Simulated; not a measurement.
**OsPd3: single-point calculation**

OsPd3 (Pm-3m, 4 atoms in the cell), set up with DFT, gga, plane waves, PAW.

The structure was made by swapping elements on the sites of another compound; it need not be a known phase.

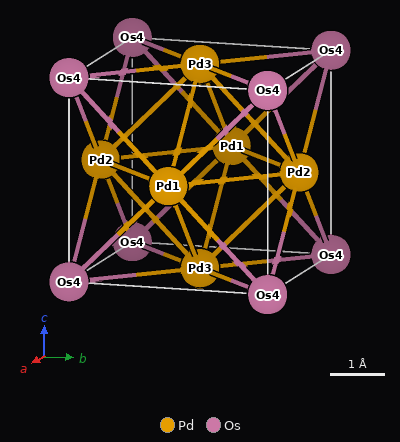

Fig. 1: The input geometry (ball-and-stick view of the cell of the calculation, seen slightly off an axis; atoms are numbered from 1 in the order of the input).

**What the run reported**

| quantity | value |
| --- | --- |
| outcome | refused by the program |
| space group (tolerance 0.01 Å) | Pm-3m (221) |
| hardware | 1 thread of AMD EPYC (Zen 3), 24 GiB of memory available, shared host |

**What went wrong**

This input holds a deliberate fault: an unknown functional (`hamiltonian.xc`). The program refused the input: “YAML parse error: error: line 16 column 7: hamiltonian.xc: unknown variant `gga`, expected one of `lda`, `lda-pw`, `pw92`, `pbe`, `pbesol`, `rpbe`, `revpbe`, `blyp`, `pbe0`, `revpbe0`, `b3lyp`, `b3lyp5`, `hse06`, `wpbeh`, `hiss`, `lc_wpbe`, `cam_b3lyp`, `hf`, `r2scan`, `r2scanh`, `r2scan0`, `r2scan50` --> …”

**The input**
```yaml
crystal:
  lattice:
    - [3.8762883988, 0.0, 0.0]
    - [0.0, 3.8762883988, 0.0]
    - [0.0, 0.0, 3.8762883988]
  atoms:
    - { symbol: Pd, position: [0.0, 0.5, 0.5] }
    - { symbol: Pd, position: [0.5, 0.0, 0.5] }
    - { symbol: Pd, position: [0.5, 0.5, 0.0] }
    - { symbol: Os, position: [0.0, 0.0, 0.0] }
basis:
  ecutwfc: 500
kpoints:
  mp_grid: { grid: [12, 12, 12] }
hamiltonian:
  xc: gga
scf:
  occupations: { method: gaussian, width: 0.1 }
  max_iter: 75
output:
  forces: true
  eigenvalues: true
  stress: true
```

Run as:
```bash
dft run input.yaml --threads 1 --pin off --max-ram 2560MiB --backend cpu --events-out ev --progress --plain --runs-dir out
```

**What the program printed**
```
Error: YAML parse error: error: line 16 column 7: hamiltonian.xc: unknown variant `gga`, expected one of `lda`, `lda-pw`, `pw92`, `pbe`, `pbesol`, `rpbe`, `revpbe`, `blyp`, `pbe0`, `revpbe0`, `b3lyp`, `b3lyp5`, `hse06`, `wpbeh`, `hiss`, `lc_wpbe`, `cam_b3lyp`, `hf`, `r2scan`, `r2scanh`, `r2scan0`, `r2scan50`
  --> <input>:16:7
   |
14 |   mp_grid: { grid: [12, 12, 12] }
15 | hamiltonian:
16 |   xc: gga
   |       ^ hamiltonian.xc: unknown variant `gga`, expected one of `lda`, `lda-pw`, `pw92`, `pbe`, `pbesol`, `rpbe`, `revpbe`, `blyp`, `pbe0`, `revpbe0`, `b3lyp`, `b3lyp5`, `hse06`, `wpbeh`, `hiss`, `lc_wpbe`, `cam_b3lyp`, `hf`, `r2scan`, `r2scanh`, `r2scan0`, `r2scan50`
17 | scf:
18 |   occupations: { method: gaussian, width: 0.1 }
   |
```

Run time: the run behind this (4 atoms in its input) lasted 0.03 s of wall time on one thread of AMD EPYC 7B13 (Zen 3). The machine was shared, and the program was a development build.
